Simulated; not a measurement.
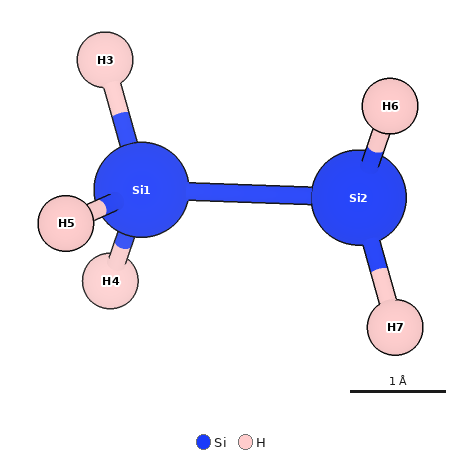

The input geometry (ball-and-stick view, seen at a tilt; atoms are numbered from 1 in the order of the input). Bond lengths as drawn: H–Si 1.49 Å and Si–Si 2.34 Å.

# Geometry relaxation of Si2H5

Si2H5, multiplicity 2, computed with r2SCAN/def2-SVP, UKS.

Figures and captions count atoms from 1; the log counts them from 0 in places.

### The input
```yaml
crystal:
  periodic: [false, false, false]
  atoms:
    - symbol: Si
      position_ang: [-0.340500, 0.490200, -1.004900]
    - symbol: Si
      position_ang: [0.363500, -0.504400, 0.991000]
    - symbol: H
      position_ang: [0.833900, 0.948200, -1.794900]
    - symbol: H
      position_ang: [-1.112900, -0.483900, -1.821900]
    - symbol: H
      position_ang: [-1.208000, 1.664100, -0.717900]
    - symbol: H
      position_ang: [1.139000, 0.468600, 1.806300]
    - symbol: H
      position_ang: [-0.811000, -0.959200, 1.782600]
basis:
  gaussian: {orbitals: def2-SVP}
hamiltonian: {xc: r2scan}
magnetization: {spin_polarized: true, initial_magnetization: 1}
relax: {}
```

Command:
```bash
dft run run.yaml --threads 1 --pin off --max-ram 3480MiB --events-out events.jsonl --progress --plain --runs-dir runs
```

### Log
```
The last accepted step is kept in runs//last_step.txt (removed where the run ends without a failure and the disk answers)
Functional definition: r2SCAN
  name "r2SCAN"
  parameter k0 = 0.174
  parameter k1 = 0.065
  parameter a1 = 4.9479
  exchange = r2scan_x(k0 = k0, k1 = k1, a1 = a1)
  correlation = r2scan_c
682 factors; their error is unknown
mean field evaluation 1: about -15827.9430 eV, gradient 8.0e0 eV
mean field evaluation 2: about -15828.4106 eV, gradient 4.3e0 eV
mean field evaluation 4: about -15828.5793 eV, gradient 2.0e-1 eV
mean field evaluation 8: about -15828.5125 eV, gradient 3.1e-2 eV
mean field evaluation 16: about -15828.5125 eV, gradient 2.7e-5 eV
mean field -15828.51247643 eV, -581.6871045578 hartree, gradient 2.7e-5 eV, S^2 0.755254; 0 other end points of the search recorded, 0 dependent functions left out
the calculation of the forces begins
reference -15828.51248706 eV, -581.6871049483 hartree; 17, 16 occupied and 44, 45 virtual orbitals, 682 factors
relax step   1: F+E_penalty+E_count = -15828.51247643 eV  Δ(F+E_penalty+E_count) = +0.000e0 eV  max|allowed force component| = 2.106e-1 eV/Å  Δτ_max = 0.0000 Å  (28 SCF iters, accepted)
these checks for a lower state are left out or cut short: starts, cluster_reference, orbital_swaps, neighbouring_geometries, increment
682 factors; their error is unknown
mean field -15828.52817428 eV, -581.6876814429 hartree, gradient 1.5e-5 eV, S^2 0.755891; 0 other end points of the search recorded, 0 dependent functions left out
the calculation of the forces begins
reference -15828.52818501 eV, -581.6876818374 hartree; 17, 16 occupied and 44, 45 virtual orbitals, 682 factors
relax step   2: F+E_penalty+E_count = -15828.52817428 eV  Δ(F+E_penalty+E_count) = -1.570e-2 eV  max|allowed force component| = 1.372e-1 eV/Å  Δτ_max = 0.0602 Å  (30 SCF iters, accepted)
these checks for a lower state are left out or cut short: starts, cluster_reference, orbital_swaps, neighbouring_geometries, increment
682 factors; their error is unknown
mean field -15828.53402213 eV, -581.6878963476 hartree, gradient 1.2e-5 eV, S^2 0.755869; 0 other end points of the search recorded, 0 dependent functions left out
the calculation of the forces begins
reference -15828.53403287 eV, -581.6878967423 hartree; 17, 16 occupied and 44, 45 virtual orbitals, 682 factors
relax step   3: F+E_penalty+E_count = -15828.53402213 eV  Δ(F+E_penalty+E_count) = -5.848e-3 eV  max|allowed force component| = 6.644e-2 eV/Å  Δτ_max = 0.0430 Å  (31 SCF iters, accepted)
these checks for a lower state are left out or cut short: starts, cluster_reference, orbital_swaps, neighbouring_geometries, increment
682 factors; their error is unknown
mean field evaluation 32: about -15828.6011 eV, gradient 9.7e-3 eV
mean field -15828.53432058 eV, -581.6879073155 hartree, gradient 1.3e-5 eV, S^2 0.756018; 0 other end points of the search recorded, 0 dependent functions left out
the calculation of the forces begins
reference -15828.53433135 eV, -581.6879077112 hartree; 17, 16 occupied and 44, 45 virtual orbitals, 682 factors
relax step   4: F+E_penalty+E_count = -15828.53432058 eV  Δ(F+E_penalty+E_count) = -2.984e-4 eV  max|allowed force component| = 1.526e-1 eV/Å  Δτ_max = 0.0387 Å  (32 SCF iters, accepted)
these checks for a lower state are left out or cut short: starts, cluster_reference, orbital_swaps, neighbouring_geometries, increment
682 factors; their error is unknown
mean field -15828.53588011 eV, -581.6879646271 hartree, gradient 1.1e-5 eV, S^2 0.756026; 0 other end points of the search recorded, 0 dependent functions left out
the calculation of the forces begins
reference -15828.53589089 eV, -581.6879650233 hartree; 17, 16 occupied and 44, 45 virtual orbitals, 682 factors
relax step   5: F+E_penalty+E_count = -15828.53588011 eV  Δ(F+E_penalty+E_count) = -1.560e-3 eV  max|allowed force component| = 5.177e-2 eV/Å  Δτ_max = 0.0122 Å  (33 SCF iters, accepted)
these checks for a lower state are left out or cut short: starts, cluster_reference, orbital_swaps, neighbouring_geometries, increment
682 factors; their error is unknown
mean field -15828.53597301 eV, -581.6879680410 hartree, gradient 1.2e-5 eV, S^2 0.756010; 0 other end points of the search recorded, 0 dependent functions left out
the calculation of the forces begins
reference -15828.53598378 eV, -581.6879684370 hartree; 17, 16 occupied and 44, 45 virtual orbitals, 682 factors
relax step   6: F+E_penalty+E_count = -15828.53597301 eV  Δ(F+E_penalty+E_count) = -9.290e-5 eV  max|allowed force component| = 2.464e-3 eV/Å  Δτ_max = 0.0039 Å  (24 SCF iters, accepted)
682 factors; their error is unknown
mean field evaluation 64: about -15828.5360 eV, gradient 1.2e-3 eV
```

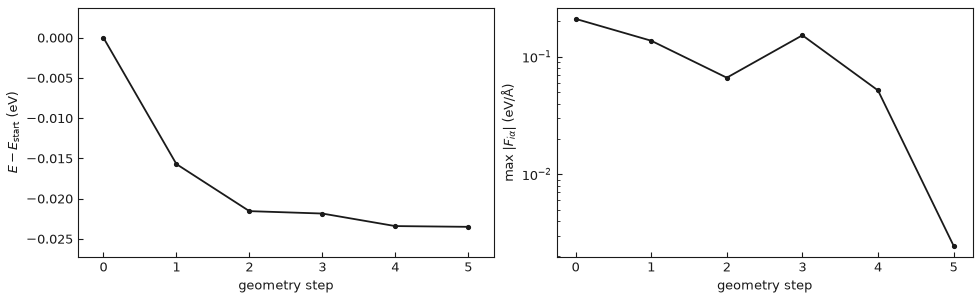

Progress of the relaxation, step by step (the first geometry is step 0 here and step 1 in the log).

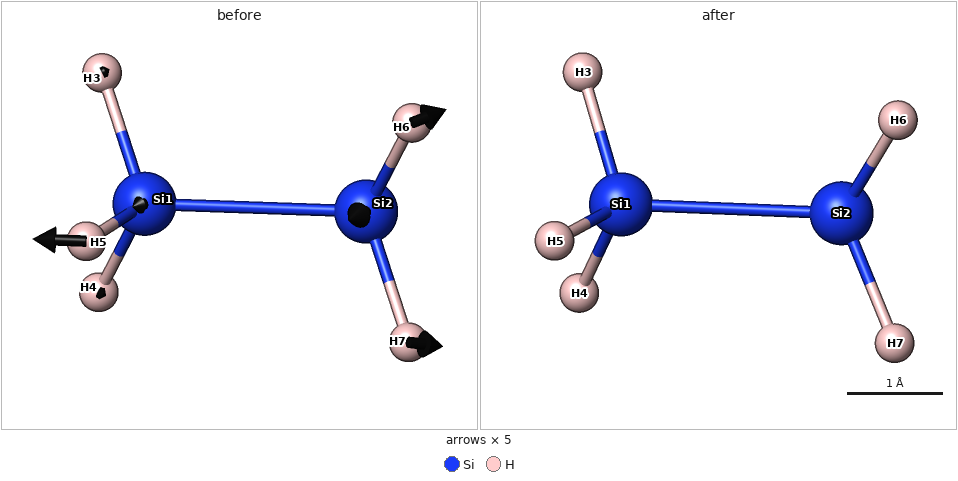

Before (left) and after (right) the relaxation, at one scale (ball-and-stick view, seen at a tilt). The black arrows give the displacements, magnified 5 times. The energy falls by 0.023 eV in 5 geometry steps. The largest force component goes from 0.21 to 0.0025 eV/Å. The largest move after the best rigid fit is that of H5, 0.11 Å. Largest moves by element: H 0.11 Å, Si 0.08 Å. Among the contacts that change: Si1–H5 1.488 → 1.498 Å, Si1–Si2 2.338 → 2.330 Å, Si1–H3 1.488 → 1.494 Å. Among the angles that change: Si1–Si2–H6 110.3° → 114.9°, Si2–Si1–H5 110.3° → 112.8°. (Atoms are counted from 1 in the order of the input.)

```
mean field -15828.53597301 eV, -581.6879680410 hartree, gradient 1.2e-5 eV, S^2 0.756010; 1 other end points of the search recorded, 0 dependent functions left out
the calculation of the forces begins
reference -15828.53598378 eV, -581.6879684371 hartree; 17, 16 occupied and 44, 45 virtual orbitals, 682 factors
Total energy: -15828.53598378 eV, -581.6879684371 hartree
Atom 0 at    -0.360433     0.517592    -1.012947 Å, force     0.000288    -0.000455     0.000921 eV/Å
Atom 1 at     0.318700    -0.442926     0.998810 Å, force     0.000275    -0.000202    -0.002464 eV/Å
Atom 2 at     0.846867     0.943310    -1.783759 Å, force     0.000307     0.000181    -0.000244 eV/Å
Atom 3 at    -1.113339    -0.497555    -1.810174 Å, force    -0.000314    -0.000221    -0.000206 eV/Å
Atom 4 at    -1.241689     1.712787    -0.815887 Å, force     0.000075    -0.000029     0.000407 eV/Å
Atom 5 at     1.197577     0.421767     1.844549 Å, force     0.000183     0.000784     0.000828 eV/Å
Atom 6 at    -0.783682    -1.031376     1.819708 Å, force    -0.000814    -0.000057     0.000759 eV/Å
Dipole moment:    -0.006567     0.008981    -0.003818 e Å
```

### Trajectory as extended XYZ (Å, eV, eV/Å), 6 frames, from step=1 to step=6
```
7
Properties=species:S:1:pos:R:3:forces:R:3 step=1 energy=-15828.51248
Si   -0.3405    0.4902   -1.0049    0.1294  -0.1760   0.0360
Si    0.3635   -0.5044    0.9910   -0.1344   0.1869  -0.2106
H     0.8339    0.9482   -1.7949    0.0983   0.0473  -0.0609
H    -1.1129   -0.4839   -1.8219   -0.0741  -0.0790  -0.0638
H    -1.2080    1.6641   -0.7179   -0.1105   0.1495   0.0309
H     1.1390    0.4686    1.8063    0.1829   0.0363   0.1360
H    -0.8110   -0.9592    1.7826   -0.0916  -0.1650   0.1324
7
Properties=species:S:1:pos:R:3:forces:R:3 step=2 energy=-15828.52817
Si   -0.3415    0.4920   -1.0292   -0.0214   0.0274   0.1372
Si    0.3290   -0.4573    1.0014    0.0062  -0.0092   0.0073
H     0.8373    0.9559   -1.8187    0.0392  -0.0172   0.0200
H    -1.1211   -0.4844   -1.8460    0.0043  -0.0431   0.0198
H    -1.2138    1.6724   -0.7422   -0.0441   0.0613  -0.0679
H     1.1736    0.4451    1.8495   -0.0111  -0.0234  -0.0583
H    -0.7996   -1.0000    1.8254    0.0270   0.0041  -0.0580
7
Properties=species:S:1:pos:R:3:forces:R:3 step=3 energy=-15828.53402
Si   -0.3501    0.5035   -1.0192   -0.0223   0.0291   0.0664
Si    0.3285   -0.4567    0.9989   -0.0244   0.0330   0.0146
H     0.8448    0.9508   -1.7968    0.0037  -0.0161   0.0030
H    -1.1188   -0.4934   -1.8240    0.0141  -0.0084   0.0033
H    -1.2287    1.6935   -0.7765    0.0037  -0.0043  -0.0320
H     1.1858    0.4393    1.8410   -0.0234  -0.0429  -0.0281
H    -0.7975   -1.0134    1.8168    0.0486   0.0096  -0.0273
7
Properties=species:S:1:pos:R:3:forces:R:3 step=4 energy=-15828.53432
Si   -0.3615    0.5188   -1.0051   -0.0026   0.0063  -0.1526
Si    0.3149   -0.4376    0.9914    0.0464  -0.0653   0.1101
H     0.8479    0.9362   -1.7779   -0.0071   0.0232   0.0050
H    -1.1068   -0.5007   -1.8046   -0.0200   0.0135   0.0051
H    -1.2418    1.7125   -0.8076   -0.0171   0.0237  -0.0116
H     1.1971    0.4241    1.8344    0.0099   0.0065   0.0221
H    -0.7858   -1.0297    1.8097   -0.0095  -0.0079   0.0219
7
Properties=species:S:1:pos:R:3:forces:R:3 step=5 energy=-15828.53588
Si   -0.3616    0.5191   -1.0137    0.0115  -0.0163   0.0333
Si    0.3180   -0.4420    1.0009   -0.0034   0.0056  -0.0518
H     0.8464    0.9427   -1.7838    0.0071   0.0048  -0.0032
H    -1.1125   -0.4973   -1.8103   -0.0067  -0.0052  -0.0033
H    -1.2428    1.7143   -0.8193   -0.0024   0.0033   0.0017
H     1.1989    0.4198    1.8456    0.0078   0.0119   0.0118
H    -0.7823   -1.0331    1.8209   -0.0139  -0.0041   0.0115
7
Properties=species:S:1:pos:R:3:forces:R:3 step=6 energy=-15828.53597
Si   -0.3604    0.5176   -1.0129    0.0003  -0.0005   0.0009
Si    0.3187   -0.4429    0.9988    0.0003  -0.0002  -0.0025
H     0.8469    0.9433   -1.7838    0.0003   0.0002  -0.0002
H    -1.1133   -0.4976   -1.8102   -0.0003  -0.0002  -0.0002
H    -1.2417    1.7128   -0.8159    0.0001   0.0000   0.0004
H     1.1976    0.4218    1.8445    0.0002   0.0008   0.0008
H    -0.7837   -1.0314    1.8197   -0.0008  -0.0001   0.0008
```

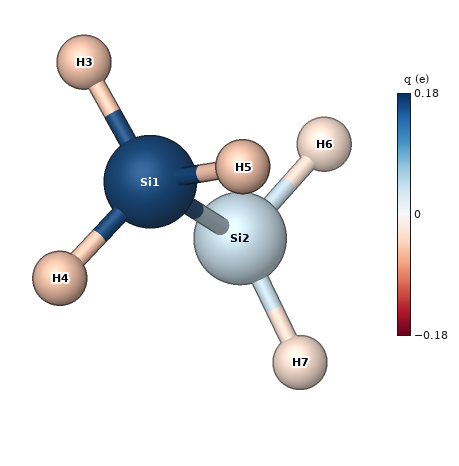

Mulliken charges, as the colour of each atom (ball-and-stick view, seen at a tilt; atoms are numbered from 1 in the order of the input). By element: Si +0.04 to +0.17 and H −0.05 to −0.03 e.

### Results in brief

- outcome: converged
- total energy: −581.687968 hartree
- basis functions: 61
- largest force: 0.002 eV/Å
- ⟨S²⟩: 0.756
- SCF solution under orbital rotations: stable
- dipole moment: 0.06 D
- hardware: 1 thread of Arm Neoverse V1, 24 GiB of memory available, shared host
- wall time: 30 s
- peak memory: 0.15 GiB
